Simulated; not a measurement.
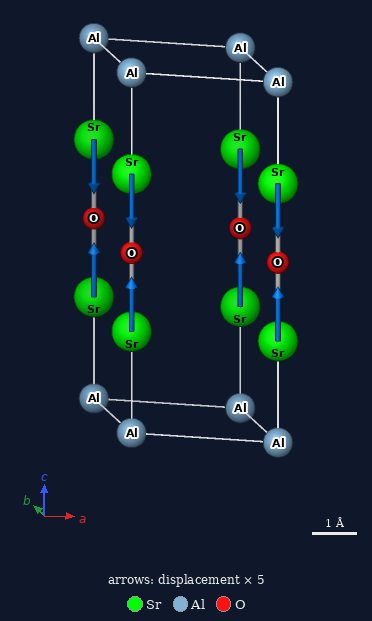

A relaxation of solid Sr$_{2}$AlO (a generated structure, set up in P6/mmm) (coarse preliminary run). The starting structure is drawn; blue arrows show the displacements (the part carried along by the change of the cell is left out), 5 times their true length.

The picture is a ball-and-stick view of the cell of the calculation, seen slightly off an axis.

Computed with an electronic-structure code, DFT PBE, scalar-relativistic, plane waves, PAW. Settings: plane-wave cutoff 420 eV; k-point mesh 6 × 6 × 2; occupations gaussian; smearing width 0.1 eV; no spin polarisation; cell and atoms relaxed; force threshold 0.04 eV/Å; at most 70 steps.

Describe the change and its energy.

Answer. The largest moves relative to the cell, 0.26 Å, are those of Sr atoms. O and Al stay in place. The volume changes by +76.5 %, with a = b 3.529 → 4.178 Å (+18.4 %), c 8.601 → 10.830 Å (+25.9 %). Some distances before and after: Al–Sr 2.422 → 3.313 Å, Sr–Sr 3.529 → 4.178 Å, O–Sr 1.878 → 2.102 Å. The space group stays P6/mmm (No. 191). Over 10 accepted moves (12 points after the start) the energy falls by 1068 meV per atom. Largest force component: 0.73 eV/Å at the start, 0.0082 eV/Å at the end. The pressure goes from 25.61 to 0.14 GPa. The SCF was repeated twice at an unchanged geometry on a basis and grid sized afresh for the cell, which shifted the energy by 78.9 meV per atom at most. The run took 31 s on 1 thread of Arm Neoverse V1, with other jobs on the host, peak memory 0.39 GiB.

Limits of the set-up: without a dispersion correction the spacing of layers or molecules that only dispersion holds together is unreliable.
